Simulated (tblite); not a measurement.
Run report: C7H15OPSi, geometry relaxation

System: C7H15OPSi.
Method: GFN2-xTB geometry optimisation, gas phase (tblite 0.8.0).

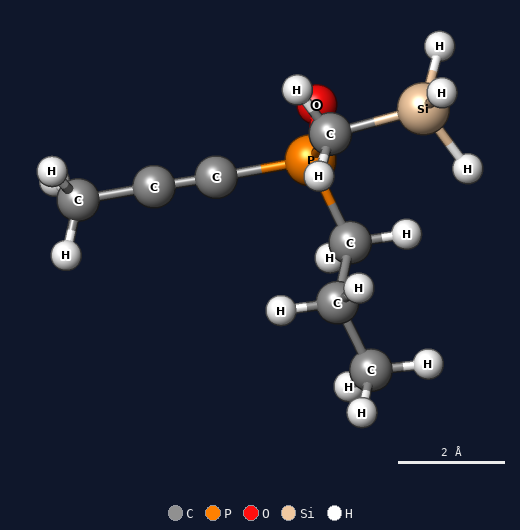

The input geometry (ball-and-stick view, seen at a tilt).

## Input
```
{"job": {"kind": "relax", "xc": "GFN2-xTB", "basis": "xTB"}, "charge": 0, "multiplicity": 1}
C     -2.717300    -3.306000     0.392100
C     -2.060900    -2.058400    -0.007600
C     -1.503100    -1.048100    -0.327700
P     -0.692200     0.501900    -0.843000
O     -1.324900     0.760700    -2.160700
C     -1.082200     1.665900     0.431700
Si    -0.423800     3.316000    -0.034600
C      1.057500     0.120300    -0.900600
C      1.691900    -0.296200     0.419900
C      3.153000    -0.641100     0.256800
H     -2.028400    -3.987200     0.882300
H     -3.549600    -3.103200     1.090000
H     -3.145700    -3.812300    -0.471400
H     -2.158800     1.716400     0.563600
H     -0.664800     1.346500     1.393600
H      1.038300     3.226100    -0.238400
H     -0.640800     4.270700     1.088800
H     -1.075100     3.864900    -1.239600
H      1.582800     0.986300    -1.304800
H      1.192100    -0.691200    -1.627100
H      1.586500     0.527200     1.149100
H      1.155200    -1.152200     0.838400
H      3.596300    -0.919100     1.228500
H      3.280400    -1.484000    -0.441700
H      3.722400     0.220500    -0.128600
```

The first line tells a small driver script what to run in tblite; the rest is the geometry in Å.

Machine: 1 CPU thread, shared host.

Launch command:
```bash
OMP_NUM_THREADS=1 python <driver script> task.json out
```

## The program's output
```
step      E/eV     max force
  0    -841.82274    3.779
  1    -841.99370    3.415
  2    -842.06147    3.225
  3    -842.11181    1.099
  4    -842.12901    0.469
  5    -842.13901    0.306
  6    -842.14882    0.240
  7    -842.15172    0.177
  8    -842.15481    0.113
  9    -842.15668    0.090
 10    -842.15847    0.095
 11    -842.15948    0.069
 12    -842.16003    0.045
 13    -842.16040    0.046
 14    -842.16083    0.054
 15    -842.16129    0.050
 16    -842.16165    0.041
 17    -842.16191    0.035
 18    -842.16212    0.034
 19    -842.16234    0.037
 20    -842.16252    0.026
 21    -842.16267    0.028
 22    -842.16280    0.029
 23    -842.16296    0.032
 24    -842.16313    0.030
 25    -842.16327    0.028
 26    -842.16337    0.028
 27    -842.16346    0.025
 28    -842.16359    0.026
 29    -842.16377    0.029
 30    -842.16400    0.039
 31    -842.16424    0.035
 32    -842.16447    0.029
 33    -842.16469    0.034
 34    -842.16496    0.037
 35    -842.16528    0.048
 36    -842.16565    0.047
 37    -842.16600    0.039
 38    -842.16633    0.037
 39    -842.16669    0.045
 40    -842.16711    0.047
 41    -842.16757    0.039
 42    -842.16799    0.038
 43    -842.16837    0.039
 44    -842.16874    0.040
 45    -842.16910    0.037
 46    -842.16945    0.035
 47    -842.16978    0.039
 48    -842.17008    0.038
 49    -842.17035    0.040
 50    -842.17058    0.036
 51    -842.17081    0.036
 52    -842.17106    0.047
 53    -842.17131    0.038
 54    -842.17150    0.029
 55    -842.17163    0.028
 56    -842.17174    0.027
 57    -842.17189    0.030
 58    -842.17207    0.026
 59    -842.17223    0.028
 60    -842.17234    0.029
 61    -842.17244    0.024
 62    -842.17257    0.023
 63    -842.17270    0.027
 64    -842.17286    0.025
 65    -842.17300    0.027
 66    -842.17311    0.022
 67    -842.17320    0.016
 68    -842.17325    0.015
 69    -842.17330    0.020
 70    -842.17338    0.025
 71    -842.17350    0.026
 72    -842.17368    0.037
 73    -842.17387    0.035
 74    -842.17402    0.026
 75    -842.17413    0.021
 76    -842.17425    0.020
 77    -842.17435    0.017
 78    -842.17442    0.013
 79    -842.17447    0.014
 80    -842.17451    0.014
 81    -842.17456    0.016
 82    -842.17461    0.013
 83    -842.17464    0.009
```

## Trajectory as extended XYZ (Å, eV, eV/Å), 4 of the 84 frames kept, from step=0 to step=83
```
25
Properties=species:S:1:pos:R:3:forces:R:3 step=0 energy=-841.82274
C    -2.7173   -3.3060    0.3921   -0.4000   0.4890   0.0260
C    -2.0609   -2.0584   -0.0076   -0.5200  -1.1670   0.4320
C    -1.5031   -1.0481   -0.3277    1.1050   1.1250   0.3250
P    -0.6922    0.5019   -0.8430   -2.5330  -2.2160  -1.7180
O    -1.3249    0.7607   -2.1607    0.8550   0.6750   0.4950
C    -1.0822    1.6659    0.4317   -0.2830  -0.2960   1.5390
Si   -0.4238    3.3160   -0.0346    0.5890   1.8720  -0.4530
C     1.0575    0.1203   -0.9006    1.0160  -0.2980   0.0490
C     1.6919   -0.2962    0.4199   -0.4260   0.3790   0.5010
C     3.1530   -0.6411    0.2568    0.7480  -0.1260   0.0100
H    -2.0284   -3.9872    0.8823    0.2080   0.0830   0.0120
H    -3.5496   -3.1032    1.0900    0.3800   0.0880  -0.2380
H    -3.1457   -3.8123   -0.4714    0.0790   0.0660  -0.1270
H    -2.1588    1.7164    0.5636   -0.1880  -0.1570  -0.1720
H    -0.6648    1.3465    1.3936   -0.0460  -0.0920  -0.1530
H     1.0383    3.2261   -0.2384   -0.1540   0.0110   0.0090
H    -0.6408    4.2707    1.0888    0.0080  -0.3330  -0.2400
H    -1.0751    3.8649   -1.2396    0.1450  -0.1850   0.2310
H     1.5828    0.9863   -1.3048    0.0210   0.1820  -0.1130
H     1.1921   -0.6912   -1.6271   -0.2120   0.0650  -0.0590
H     1.5865    0.5272    1.1491    0.1010  -0.2020  -0.2080
H     1.1552   -1.1522    0.8384   -0.0410  -0.0230  -0.0920
H     3.5963   -0.9191    1.2285   -0.1960   0.0550  -0.4410
H     3.2804   -1.4840   -0.4417   -0.0200   0.3470   0.2960
H     3.7224    0.2205   -0.1286   -0.2350  -0.3440   0.0910
25
Properties=species:S:1:pos:R:3:forces:R:3 step=28 energy=-842.16359
C    -2.7104   -3.2926    0.4018    0.0000   0.0010   0.0010
C    -2.0338   -2.0719    0.0290   -0.0070  -0.0110  -0.0050
C    -1.4471   -1.0612   -0.2639   -0.0090  -0.0190   0.0010
P    -0.7455    0.4526   -0.8712   -0.0080  -0.0100   0.0050
O    -1.2752    0.8531   -2.1805    0.0040  -0.0060  -0.0100
C    -1.0866    1.6486    0.4598    0.0060   0.0000   0.0040
Si   -0.3928    3.3464   -0.0361   -0.0050  -0.0080   0.0030
C     1.0558    0.1031   -0.9105    0.0000   0.0020  -0.0060
C     1.6749   -0.2872    0.4225   -0.0070   0.0070   0.0060
C     3.1479   -0.6438    0.2623    0.0080  -0.0020  -0.0030
H    -2.0154   -3.9795    0.8859   -0.0040   0.0230  -0.0090
H    -3.5277   -3.0708    1.0887    0.0230   0.0020  -0.0110
H    -3.1180   -3.7691   -0.4902    0.0090   0.0060   0.0210
H    -2.1744    1.7020    0.5385    0.0190  -0.0100   0.0020
H    -0.6945    1.2811    1.4055   -0.0120   0.0040   0.0000
H     1.0597    3.2624   -0.2291   -0.0020  -0.0060   0.0190
H    -0.6644    4.2427    1.0921   -0.0020   0.0070  -0.0040
H    -1.0445    3.8203   -1.2498    0.0110   0.0120   0.0000
H     1.5411    0.9891   -1.3305   -0.0070   0.0060  -0.0110
H     1.1725   -0.7051   -1.6411   -0.0060   0.0010  -0.0080
H     1.5828    0.5407    1.1285    0.0000   0.0200   0.0050
H     1.1315   -1.1408    0.8351   -0.0090  -0.0060  -0.0010
H     3.5820   -0.9239    1.2191   -0.0060  -0.0080   0.0090
H     3.2668   -1.4767   -0.4269    0.0010  -0.0170  -0.0010
H     3.7043    0.2048   -0.1299    0.0040   0.0100  -0.0060
25
Properties=species:S:1:pos:R:3:forces:R:3 step=55 energy=-842.17163
C    -2.6546   -3.2884    0.4457    0.0050   0.0060  -0.0010
C    -2.0071   -2.0730    0.0112   -0.0010  -0.0030  -0.0030
C    -1.4431   -1.0673   -0.3374   -0.0010   0.0050   0.0130
P    -0.7610    0.4628   -0.9271   -0.0070  -0.0030   0.0100
O    -1.3002    0.8888   -2.2244    0.0070  -0.0100   0.0000
C    -1.1076    1.6207    0.4369   -0.0060   0.0030  -0.0020
Si   -0.3569    3.3176    0.0336    0.0070  -0.0040   0.0070
C     1.0430    0.1269   -0.9716   -0.0080   0.0050  -0.0020
C     1.6477   -0.2240    0.3797   -0.0050   0.0080  -0.0060
C     3.1006   -0.6691    0.2576   -0.0060   0.0040  -0.0030
H    -1.9345   -3.9454    0.9337   -0.0010   0.0060  -0.0100
H    -3.4510   -3.0492    1.1507    0.0030  -0.0080  -0.0100
H    -3.0831   -3.8037   -0.4137    0.0030   0.0010   0.0140
H    -2.1949    1.6974    0.4899   -0.0040  -0.0100  -0.0120
H    -0.7505    1.2093    1.3785   -0.0090   0.0040  -0.0070
H     1.1068    3.2159    0.0666    0.0130   0.0010   0.0000
H    -0.7898    4.2198    1.1046   -0.0010   0.0120  -0.0020
H    -0.8063    3.7994   -1.2660    0.0040  -0.0060   0.0050
H     1.5217    1.0037   -1.4174    0.0070   0.0020   0.0100
H     1.1604   -0.7013   -1.6797    0.0120  -0.0010   0.0090
H     1.5984    0.6466    1.0378   -0.0120  -0.0050   0.0090
H     1.0562   -1.0241    0.8336    0.0130   0.0070   0.0020
H     3.4997   -0.9264    1.2363    0.0040  -0.0160  -0.0110
H     3.1818   -1.5399   -0.3895    0.0030  -0.0030   0.0080
H     3.7134    0.1271   -0.1603   -0.0190   0.0030  -0.0200
25
Properties=species:S:1:pos:R:3:forces:R:3 step=83 energy=-842.17464
C    -2.6259   -3.2989    0.4567    0.0010   0.0000  -0.0030
C    -1.9957   -2.0772    0.0157    0.0020   0.0040   0.0060
C    -1.4466   -1.0631   -0.3319   -0.0060   0.0020   0.0030
P    -0.7746    0.4678   -0.9304   -0.0010  -0.0030   0.0010
O    -1.3035    0.8767   -2.2374   -0.0020   0.0000   0.0060
C    -1.1452    1.6355    0.4186    0.0040  -0.0030  -0.0030
Si   -0.3287    3.3107    0.0550    0.0040   0.0020  -0.0050
C     1.0308    0.1454   -0.9610   -0.0040   0.0010   0.0000
C     1.6390   -0.2159    0.3854    0.0020  -0.0040  -0.0040
C     3.0831   -0.6801    0.2345    0.0050   0.0020   0.0020
H    -1.8945   -3.9480    0.9378    0.0070   0.0030  -0.0020
H    -3.4187   -3.0689    1.1683   -0.0020  -0.0030  -0.0020
H    -3.0559   -3.8198   -0.3980   -0.0050  -0.0040  -0.0010
H    -2.2316    1.7380    0.4227    0.0020   0.0030   0.0010
H    -0.8392    1.2128    1.3731    0.0010   0.0020   0.0020
H     1.1279    3.1752    0.1859   -0.0050   0.0030   0.0010
H    -0.8083    4.2394    1.0826    0.0000   0.0000  -0.0020
H    -0.6766    3.7873   -1.2775    0.0050  -0.0040   0.0020
H     1.5068    1.0297   -1.3953   -0.0010  -0.0010  -0.0010
H     1.1587   -0.6754   -1.6759    0.0010   0.0020   0.0010
H     1.6068    0.6522    1.0484   -0.0030  -0.0060  -0.0060
H     1.0454   -1.0110    0.8444   -0.0040   0.0010  -0.0020
H     3.5145   -0.9107    1.2058    0.0000  -0.0050   0.0050
H     3.1352   -1.5731   -0.3850   -0.0040   0.0040   0.0010
H     3.6858    0.0956   -0.2332    0.0020   0.0060   0.0000
```

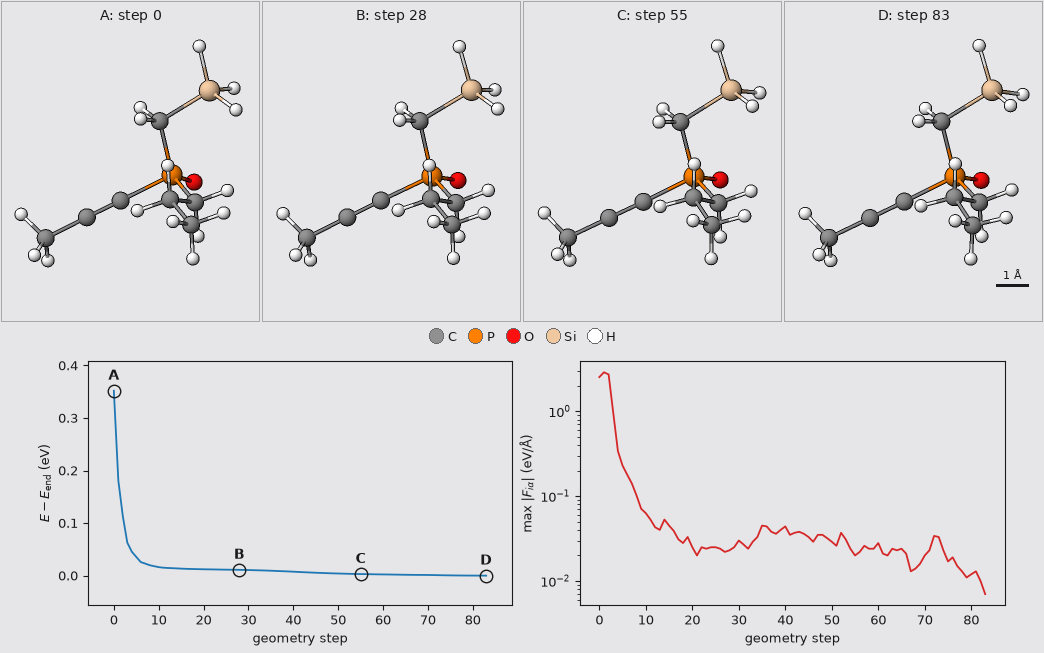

Frames of the relaxation (ball-and-stick view, seen at a tilt) above the curves, on which the letters mark them (steps are counted from 0).

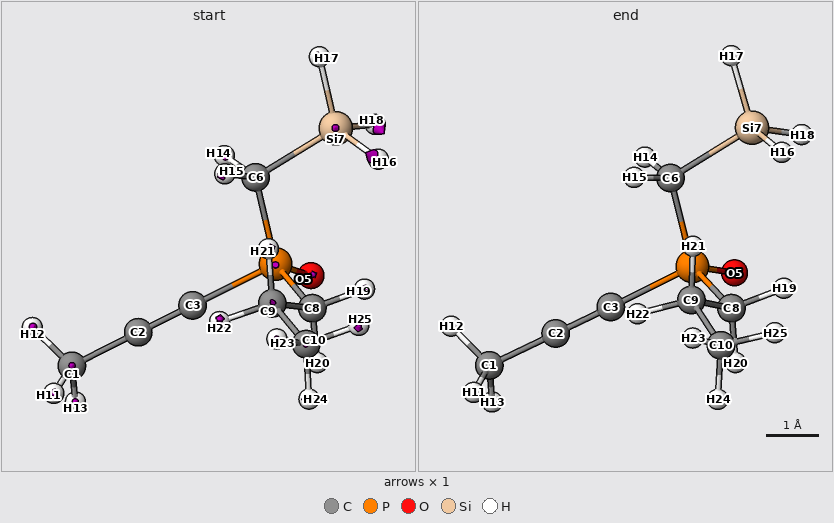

Before (left) and after (right) the relaxation, at one scale (ball-and-stick view, seen at a tilt). The pink arrows give the displacements, at true length. Over 83 geometry steps the energy falls by 0.352 eV. Largest force component: 2.5 eV/Å at the start, 0.007 eV/Å at the end. The largest move after the best rigid fit is that of H16, 0.44 Å. Largest moves by element: H 0.44 Å, O 0.14 Å, Si 0.13 Å, P 0.12 Å, C 0.11 Å. Distances before and after: C6–Si7 1.837 → 1.899 Å, P4–C6 1.770 → 1.822 Å, C3–P4 1.824 → 1.776 Å, P4–C8 1.792 → 1.834 Å. Among the angles that change: C3–P4–O5 102.1° → 113.8°, P4–C6–H14 109.7° → 105.4°, C2–C3–P4 178.5° → 174.6°. (Atoms are counted from 1 in the order of the input.)

## Key numbers

| quantity | value |
| --- | --- |
| outcome | converged |
| total energy | −842.1746 eV |
| wall time | 3.2 s |
| peak memory | 0.19 GiB |

Hardware: one thread of Intel Xeon Platinum 8259CL. The machine was shared with other jobs.
